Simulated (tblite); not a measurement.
**C3H11GeNSi: relaxed scan**

The run: relaxed scan of C3H11GeNSi, SMILES CC1(C)[NH][GeH2][SiH2]1. Method and program: GFN2-xTB relaxed scan under a harmonic restraint, gas phase (tblite 0.8.0).

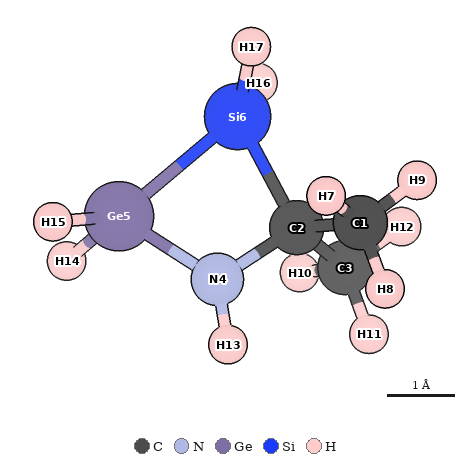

Fig. 1: The input geometry (ball-and-stick view, seen at a tilt; atoms are numbered from 1 in the order of the input). Sticks mark near contacts.

**The input**
```
{"job": {"xc": "GFN2-xTB", "basis": "xTB", "coordinate": [["t", [12, 1, 4, 3], 0.3333333333333333], ["t", [1, 4, 12, 3], 0.3333333333333333], ["t", [4, 12, 1, 3], 0.3333333333333333]], "kind": "drive"}, "charge": 0, "multiplicity": 1}
C     -1.630101    -0.231435     0.784545
C     -0.372884    -0.035192    -0.059032
C     -0.760892     0.117362    -1.529536
N      0.387065     1.123075     0.419048
Ge     2.126117     0.634153     0.631743
Si     0.997202    -1.379569     0.206606
H     -1.365145    -0.315086     1.836496
H     -2.301867     0.619801     0.670351
H     -2.159652    -1.132444     0.481617
H      0.128934     0.276997    -2.137830
H     -1.420557     0.976018    -1.660904
H     -1.277071    -0.771403    -1.887343
H     -0.063009     2.016457     0.292580
H      3.061738     1.343713    -0.360223
H      2.602133     1.199004     1.968053
H      1.312737    -2.152148    -0.998276
H      0.728253    -2.277273     1.332195
```

The first line tells a small driver script what to run in tblite; the rest is the geometry in Å.

Command:
```bash
OMP_NUM_THREADS=1 python <driver script> task.json out
```

**The program's output**
```
point  coordinate     E/eV
  0      9.000     -505.93249
  1      6.100     -505.93070
  2      3.100     -505.92720
  3      0.000     -505.92965
  4     -2.800     -505.92926
  5     -5.700     -505.92608
  6     -8.900     -505.93294
  7    -11.800     -505.93215
```

**Summary**

```csv
quantity,value
outcome,converged
hardware,"1 CPU thread, shared host"
wall time,0.99 s
peak memory,0.19 GiB
```

Hardware used: one thread of AMD EPYC 7R13. The machine was shared with other jobs.
